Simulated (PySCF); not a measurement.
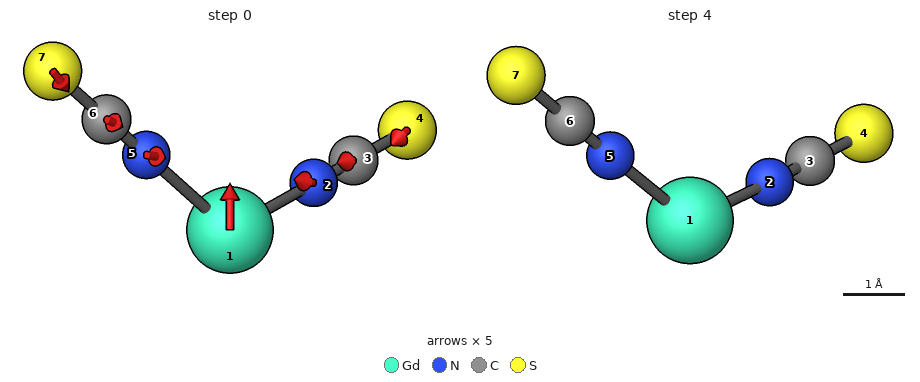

The structure of GdC$_{2}$N$_{2}$S$_{2}$ before (left) and after (right) a relaxation, at one scale. The red arrows give the displacements, magnified 5 times.

Style: ball-and-stick. Shown from a free direction.

Level of theory: RKS PBE0, Gd lcecp-0-SVP with ECP54, N def2-SVP, C def2-SVP, S def2-SVP; non-relativistic Hamiltonian with scalar-relativistic core potentials; density fitting in PySCF.

Input file:
```
mol = gto.M(atom='''
Gd    -0.00000     0.00000    -0.74269
N      2.28560    -0.00000     0.28021
C      3.37180    -0.00000     0.76631
S      4.84130    -0.00000     1.42391
N     -2.28560     0.00000     0.28021
C     -3.37180     0.00000     0.76631
S     -4.84130     0.00000     1.42391''',
    basis={'Gd': 'lcecp-0-SVP', 'N': 'def2-SVP', 'C': 'def2-SVP', 'S': 'def2-SVP'},
    ecp={'Gd': 'lcecp-0-SVP'},
    charge=0, spin=0)
mf = dft.RKS(mol, xc='PBE0')
mf.grids.atom_grid = (50, 194)  # f atoms: at least (60, 302), unpruned
mf = mf.density_fit()  # Gd AutoAux, N def2-universal-JKFIT, C def2-universal-JKFIT, S def2-universal-JKFIT
mf.conv_tol = 1e-08; mf.max_cycle = 55
mf.kernel(dm0)
# quasi-Newton relaxation in Cartesian coordinates to a largest gradient under 0.00045 Eh/bohr, steps kept in the point group
```

Launched with:
```bash
OMP_NUM_THREADS=2 python run.py
```

Q: What changed between the two?

A: Over 4 geometry steps the energy falls by 6.29 kcal/mol. The largest force component goes from 1.7 to 0.014 eV/Å. The largest move after the best rigid fit is that of Gd1, 0.16 Å. Largest moves by element: Gd 0.16 Å, S 0.11 Å, N 0.11 Å, C 0.10 Å. Among the contacts that change: Gd1–N2 2.504 → 2.340 Å, C3–S4 1.610 → 1.592 Å, N2–C3 1.190 → 1.199 Å. Bond angles that change, for instance: N2–Gd1–N5 131.8° → 136.7°.

The PySCF run behind this (7 atoms in its input) took 48 s (wall time) on 2 threads of AMD EPYC 7R43 (Zen 3). The host was shared, so the time is rough.
